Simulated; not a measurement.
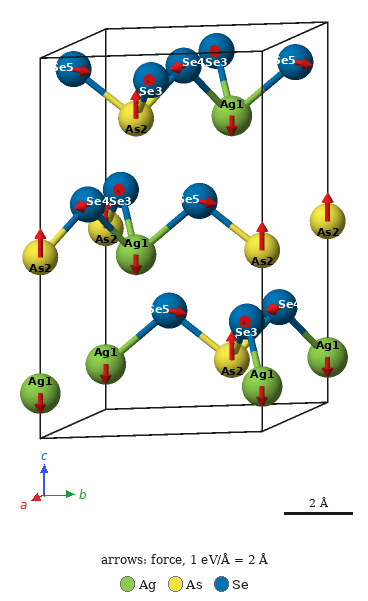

Starting geometry of crystalline AgAsSe$_{3}$ (built on the KNbO3-160 type type) with the computed forces as red arrows. A ball-and-stick model of the conventional cell (3 times the calculation's cell), seen slightly off an axis. Lengths and directions refer to the drawn axes.

Method: DFT, r2SCAN+rVV10, plane waves, PAW. (plane-wave cutoff 500 eV; k-point mesh 4 × 4 × 4; occupations fermi dirac; smearing width 0.03 eV; no spin polarisation; cell and atoms relaxed; force threshold 0.01 eV/Å; at most 120 steps)

### Is this structure relaxed? If not, where do the atoms go?

It isn't relaxed: the largest force vector, on As2, is 0.44 eV/Å. The final displacements follow the starting forces only in part (cosine between the two patterns 0.76). The atom that moves furthest relative to the cell is As2 (0.050 Å along +c). Largest moves by element: As 0.050 Å, Ag 0.044 Å, Se 0.002 Å. The volume changes by +2.0 %, with a = b 6.731 → 6.771 Å (+0.6 %), c 11.333 → 11.429 Å (+0.8 %). Near-neighbour distances that change, for instance: Ag1–Se3 2.578 → 2.624 Å, As2–Se3 2.381 → 2.366 Å. The space group stays R3m (No. 160). The energy falls by 23.5 meV per cell of the calculation in 6 accepted moves (7 points after the start). The largest force component goes from 0.44 to 0.00076 eV/Å. The pressure goes from 0.62 to 0.00 GPa. The SCF was repeated once at an unchanged geometry on a basis and grid sized afresh for the cell, which shifted the energy by 0.3 meV per cell of the calculation at most.

The r2SCAN+rVV10 relaxation behind this (5 atoms in its input) took 3.5 min on 2 threads of Arm Neoverse N1, with a peak memory of 0.83 GiB. The command was `dft run input.yaml --threads 2 --pin off --max-ram 2211MiB --backend cpu --events-out ev --progress --plain --runs-dir out`. The host was shared, so the time is rough. The program was a development build.
